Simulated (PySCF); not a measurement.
## Electronic structure of C₃H₇FSi (SMILES C=C[SiH2]CF) in real space

```xyz
12

C     2.2592   -0.2965   -0.2917
C     1.1340   -0.1350    0.3883
Si   -0.3887    0.7779   -0.2334
C    -1.9141   -0.3350    0.1286
F    -2.0219   -0.5635    1.4876
H     3.1093   -0.8282    0.1088
H     2.3807    0.0990   -1.2871
H     1.0742   -0.5574    1.3857
H    -0.3552    0.9892   -1.6840
H    -0.5752    2.0392    0.4905
H    -2.8544    0.1291   -0.1781
H    -1.8468   -1.3196   -0.3414
```

Geometry: GFN2-xTB.

Computed with CAM-B3LYP/def2-SVPD, SCF density, gas phase in PySCF.

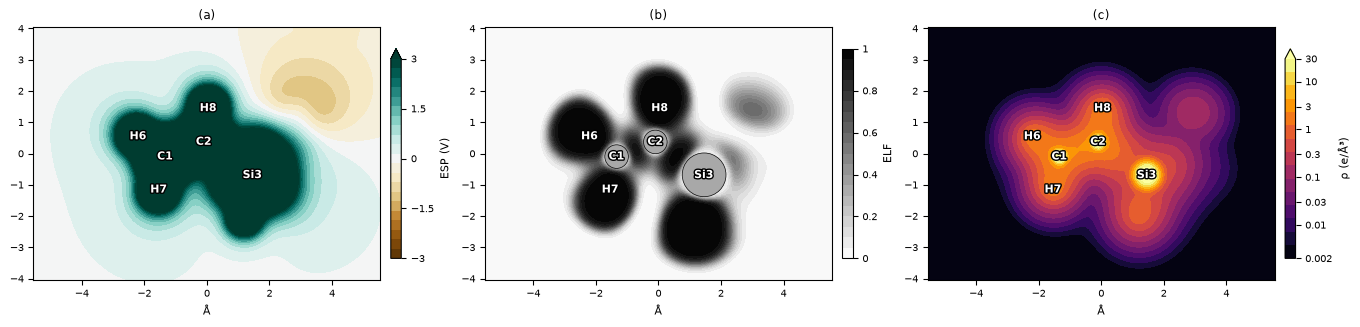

Figure 1. (a) molecular electrostatic potential; (b) ELF; (c) total electron density on the plane of atoms C1, C2 and Si3. Grey discs cover the atomic cores in the ELF map.

**Describe what can be read from this map.**

Atoms in the plane: C, Si and H. C–C (1.32 Å): ρ is about 2.3 e/Å³ halfway; the ELF peaks at about 0.95 between the atoms; a multiple bond. C–Si (1.88 Å): ρ is about 0.96 e/Å³ halfway; the ELF peaks at about 1 between the atoms: a shared electron pair. C–H (1.08 Å): ρ is about 2 e/Å³ halfway; the ELF climbs to about 1 towards the hydrogen, as it does in any bond to H: a covalent bond by its length. In this plane, outside the dense part of the molecule, the potential is most negative (−1.2 V) near F5, which lies off the plane.

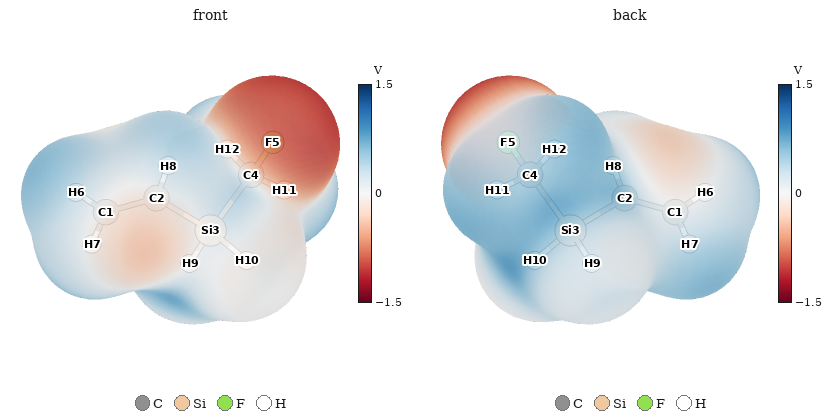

Figure 2. The electrostatic potential painted on the density surface at 0.001 e/bohr³, seen from the front and from behind; the colour scale runs from red (negative) to blue (positive).

**Which sites attract a positive test charge, and which a negative one?**

A positive charge is drawn to the negative regions and a negative charge to the positive ones. The most negative region (about −1.0 V) lies over F5, the most positive (about +0.8 V) over Si3 and C4.

**How polar is the molecule by this calculation?**

Its dipole moment is 1.75 D.

Time and hardware: the TDDFT CAM-B3LYP/def2-SVPD run behind this (12 atoms in its input) took 32 s on one thread of Intel Xeon Platinum 8259CL, with a peak memory of 0.72 GiB. The host was shared with other jobs, which can slow a run.
